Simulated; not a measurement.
**Run report: Cu, single-point calculation**

System: Cu (C2/m, 2 atoms in the cell).
Method: DFT, LDA, plane waves, PAW, no spin polarisation.

The structure was built on a prototype by a generator; it need not be a known phase. Figures and captions count atoms from 1; the log counts them from 0 in places.

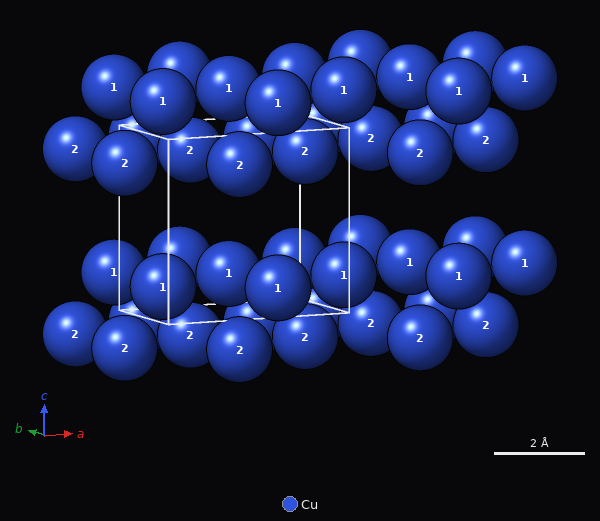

Figure 1. The structure as given in the input (spheres-only view of the cell 2 times as large as that of the calculation, set on its symmetry axes, repeated 2 × 2 × 1, seen at an oblique angle; atoms are numbered from 1 in the order of the input). An atom can appear more than once, as a periodic image.

The input:
```yaml
crystal:
  lattice:
    - [2.5730649657, 0.0, 0.0]
    - [-1.2865324828, 2.2283396258, 0.0]
    - [0.0, 0.0, 4.1683652444]
  atoms:
    - { symbol: Cu, position: [0.2133333333, 0.6066666667, 0.16] }
    - { symbol: Cu, position: [0.7866666667, 0.3933333333, 0.84] }
kpoints:
  mp_grid: { grid: [13, 13, 7] }
scf:
  occupations: { method: tetrahedron_uncorrected }
hamiltonian:
  xc: lda
  pseudopotentials: { kind: paw }
output:
  forces: true
  stress: true
  eigenvalues: true
  write_density: true
  write_potential: true
  elf: true
  volumetric_format: npy
basis:
  ecutwfc: 600
```

Hardware: 1 thread of Arm Neoverse V1, 112 GiB of memory available, shared host.

Run as:
```bash
dft run input.yaml --threads 1 --pin off --max-ram 2048MiB --backend cpu --events-out ev --progress --plain --runs-dir out
```

The program's output:
```
Engine: dft, aarch64-unknown-linux-gnu
Pseudopotentials: kind: paw
Pseudopotential: Cu, paw, valence charge 19, recommended cutoff 420 eV (normal), Cu.paw
Functional definition: SPW92
  exchange = slater_x
  correlation = pw_c
Crystal: 2 atoms, lattice volume = 23.900 Å³
Basis set: ecut = 600 eV, 785 PW (Γ)
Bands: 23, of which v1, the nominal top of the filled ones, is band 19 counted from 1 (18 counted from 0)
Symmetry: 4 space group operations
Space group: C2/m (ITA 12), of the structure as read, at distance tolerance 2.9e-5 Å
k-points: 322 of 1183
Non-local potential: Cu, projectors of the file, l = 0: 3, l = 1: 2, l = 2: 3, l = 3: 1
PAW form: soft (Blöchl's): semilocal exchange-correlation on the pseudo side does not see the compensation charge
PAW frozen core: Cu, regenerated for the run's functional, and the local potential with it (the file was generated under x = pbe(κ = 0.804, μ = 0.2195149727645171), c = pbe(β = 0.06672455060314922))
PAW one-centre angular grid: Cu, 590 points (default); XC on 64 Gauss nodes
Initial density: superposition of atomic densities (neutral atoms: chi_scale 0, normalization atom), corrected by the library's trained network
Initial wavefunctions: pseudopotential atomic-orbital guess
Functional: x = slater, c = lda
SCF iter   1: F=—  HF=-13106.120911 eV  |F-HF|=—  |Δ(HF+E_count)|=         —  Δρ=6.54e-3  dr2=4.85e-3  ethr=1.77e-3  ⟨swp⟩=5.9  Hψ=29581  notcnv=0
preconditioner: auto → none  [metal: no gap  n_scr=8 (ndim 8)  ℏωp=35.6 eV  f_vac=0.019  sad-step TF]
SCF iter   2: F=—  HF=-13106.121139 eV  |F-HF|=—  |Δ(HF+E_count)|=   2.28e-4  Δρ=5.62e-3  dr2=4.30e-3  ethr=1.28e-5  ⟨swp⟩=2.5  Hψ=17020  notcnv=0  defer=14
SCF iter   3: F=—  HF=-13106.121155 eV  |F-HF|=—  |Δ(HF+E_count)|=   1.61e-5  Δρ=4.11e-3  dr2=2.01e-3  ethr=1.13e-5  ⟨swp⟩=2.5  Hψ=12708  notcnv=0  defer=14
SCF iter   4: F=—  HF=-13106.120582 eV  |F-HF|=—  |Δ(HF+E_count)|=   5.73e-4  Δρ=3.53e-4  dr2=1.14e-5  ethr=5.29e-6  ⟨swp⟩=2.2  Hψ=12607  notcnv=0  defer=14
SCF iter   5: F=—  HF=-13106.120603 eV  |F-HF|=—  |Δ(HF+E_count)|=   2.17e-5  Δρ=2.43e-4  dr2=1.24e-5  ethr=3.00e-8  ⟨swp⟩=2.9  Hψ=14449  notcnv=0  defer=14
SCF iter   6: F=—  HF=-13106.120601 eV  |F-HF|=—  |Δ(HF+E_count)|=   2.32e-6  Δρ=5.12e-5  dr2=3.55e-7  ethr=3.00e-8  ⟨swp⟩=2.3  Hψ=11577  notcnv=0  defer=14
SCF iter   7: F=-13106.120601 eV  HF=-13106.120601 eV  |F-HF|=3.12e-9  |Δ(HF+E_count)|=   9.73e-8  Δρ=5.64e-6  dr2=4.95e-9  ethr=2.63e-10  ⟨swp⟩=8.2  Hψ=49123  notcnv=0
SCF 1 converged in 7 iterations: F = -13106.120601 eV  dr2 = 4.95e-9
  Residual-converged pass: ⟨swp⟩=1.0  Hψ=8697  notcnv=0  max |occ|·‖R‖ = 7.0e-9 eV (tolerance 1.0e-8 eV)  dr2=4.95e-9  dr2_onsite=2.99e-9  max |Δocc| = 5.7e-12
  greatest PAW one-centre occupation: 1.001 electrons in one spin orbital (limit 2), on the Cu atom at site 1 (counted from 0), in its partial waves of l = 1
```

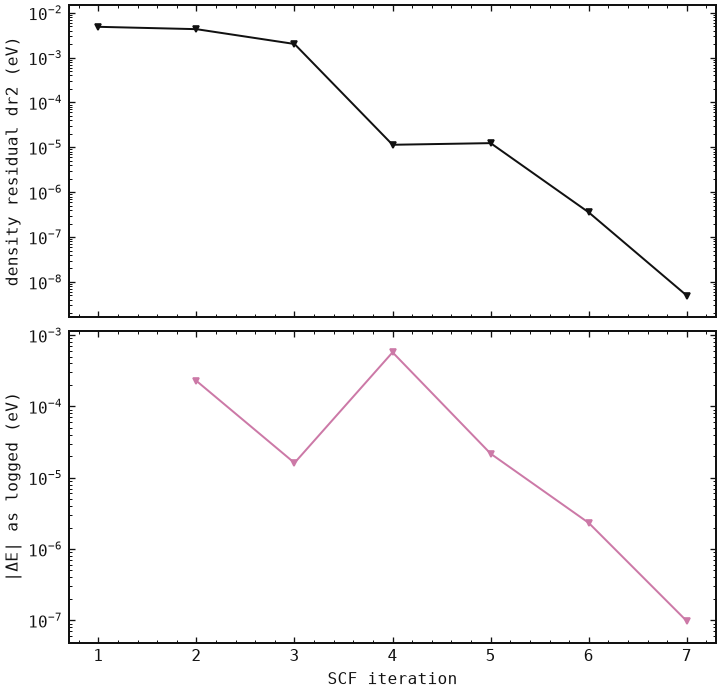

Figure 2. Convergence of the self-consistent field: density residual dr2 and size of the energy change against the SCF iteration. The residual falls almost steadily, with no more than small rises.

```
SCF converged after 7 iterations
Free energy (F): -13106.120601 eV
Harris-Foulkes:  -13106.120601 eV  (|F-HF|=3.12e-9)
Internal energy: -13106.120600 eV  (E = F + TS)
E sigma→0 (E₀):  -13106.120601 eV
Entropy (-TS):   -0.000001 eV (-0.000 meV/atom)
Fermi energy:    16.302487 eV
--- Per-component energies (eV) ---
  E_band       = -759.065014
  E_kinetic    = 608.227003
  E_local      = -9658.381340  (includes V_loc(G=0)·N_el)
  E_nonlocal   = 809.521116
  E_hartree    = 4319.774476
  E_xc         = -180.111484
  E_vxc        = -233.645196  (∫ρ·V_xc dr)
  E_paw        = -3198.226258  (= ΣΔE_a)
  E_vpaw       = -924.340564  (= ΣTr[D̂ρ^β])
  E_aug_tail   = 0.000227  (compensation charges beyond the density's cutoff)
  E_ewald      = -5807.823659
  E_core_change = 0.899320  (= ΣΔE_core)
  E_smearing   = -0.000001  (= −TS)
  E_closure    = -0.000000  (closes the sum)
  Σ components = -13106.120601   (vs F -13106.120601, Δ=0.00e0)
--- Forces (eV/Å), atoms counted from 1 ---
  atom   1  Cu     9.07412352     5.23894766    18.47645670
  atom   2  Cu    -9.07412352    -5.23894766   -18.47645670
  max |Σ_I F_I| component: 3.55e-15 eV/Å
--- Stress (GPa, compression-positive) ---
       61.897646      33.687071      80.552105
       33.687071      22.999167      46.506779
       80.552103      46.506778     148.484685
  P = ⅓ Tr σ = 77.7938 GPa (777.938 kbar)
--- Band table (eV; the first three rows and the last of 322) ---
  k-point 0: bands = ["-96.3945", "-95.9447", "-55.4022", "-53.9169", "-53.8999", "-53.7887", "-53.6898", "-53.3582", "6.5132", "9.3366", "10.2866", "11.0082", "11.8250", "12.5906", "12.8929", "13.8468", "14.2202", "14.7451", "15.1155", "17.3171", "18.4789", "36.2578", "37.4639"]
  k-point 1: bands = ["-96.3945", "-95.9448", "-55.4018", "-53.9174", "-53.8998", "-53.7882", "-53.6898", "-53.3587", "6.6460", "9.3212", "10.3009", "11.0019", "11.8178", "12.5549", "12.8877", "13.6312", "14.2328", "14.7517", "15.0862", "16.0343", "20.3758", "36.4015", "37.4990"]
  k-point 2: bands = ["-96.3944", "-95.9449", "-55.4009", "-53.9184", "-53.8998", "-53.7873", "-53.6898", "-53.3597", "6.9945", "9.2706", "10.3533", "10.9879", "11.8017", "12.2707", "12.8348", "13.1294", "14.2614", "14.7659", "14.9087", "15.3759", "23.0129", "34.9147", "36.7742"]
  k-point 321: bands = ["-96.3567", "-95.9624", "-55.4389", "-54.1153", "-53.9856", "-53.6890", "-53.6513", "-53.3620", "10.0451", "10.1828", "10.2244", "11.4255", "13.0302", "13.2800", "13.6634", "13.8744", "14.1321", "14.6972", "16.5015", "17.2747", "20.9600", "21.4353", "28.5990"]
```

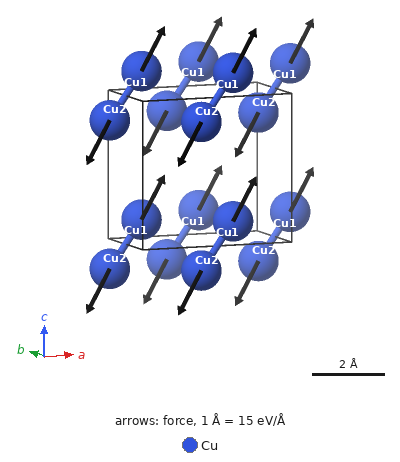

Figure 3. Forces on the atoms as black arrows (ball-and-stick view of the cell 2 times as large as that of the calculation, set on its symmetry axes, seen slightly off an axis; atoms are numbered from 1 in the order of the input). The largest act on Cu1, Cu2 (21.24 eV/Å). The geometry is not a stationary point of this energy.

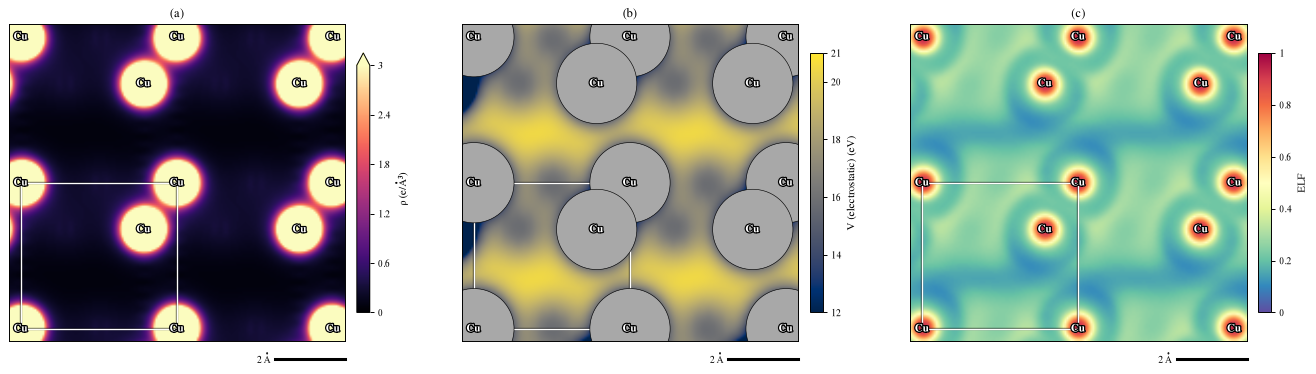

Figure 4. (a) valence pseudo-density; (b) electrostatic potential (local pseudopotential plus Hartree) felt by an electron; (c) ELF on the (010) plane of the conventional cell. Grey discs, where drawn, cover atomic cores. Atoms in the plane: Cu. Cu–Cu (1.64 Å): ρ at the midpoint is about 1.9 e/Å³; the ELF is about 0.20 at the midpoint. Away from the nuclei the density in this plane falls to 0.07 e/Å³ at its lowest. The strong features right at Cu lie inside the PAW spheres (semicore, d or f shells) and say nothing about bonding. Outside the cores the potential energy rises away from the atoms and is highest about 2.0 Å from the nearest atoms; outside the discs it spans about 8 eV, and its zero is arbitrary. The fields are those of the smooth PAW valence density.

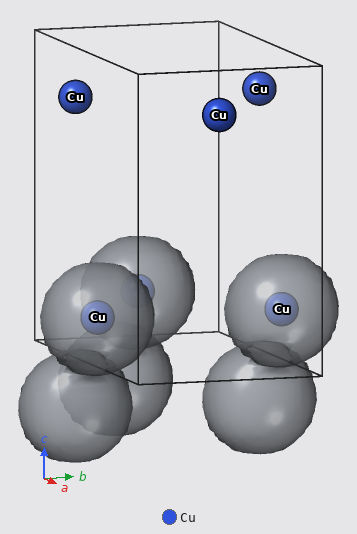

Figure 5. Isosurface of the valence electron density at 1.5 e/Å³ (grey), seen slightly off an axis. Sticks mark near contacts. The outline is the cell set on symmetry axes. At this value the density breaks into separate islands; it holds about 80 % of the electrons treated as valence (semicore included). On the grid the lowest density along these lines, outside the cores, is 1.9 e/Å³ (Cu–Cu, 1.64 Å).

Key numbers:

| quantity | value |
| --- | --- |
| outcome | converged |
| space group (tolerance 0.01 Å) | C2/m (12) |
| electrons treated | 38 |
| free energy | −13106.1206 eV |
| Fermi energy | 16.302 eV |
| pressure | 77.79 GPa |
| largest force (length of the vector) | 21.241 eV/Å |
| wall time | 20 s |
| peak memory | 0.46 GiB |

Notes:

Settings chosen away from the usual ones: scf.occupations.width = null, scf.occupations.method = "tetrahedron_uncorrected".
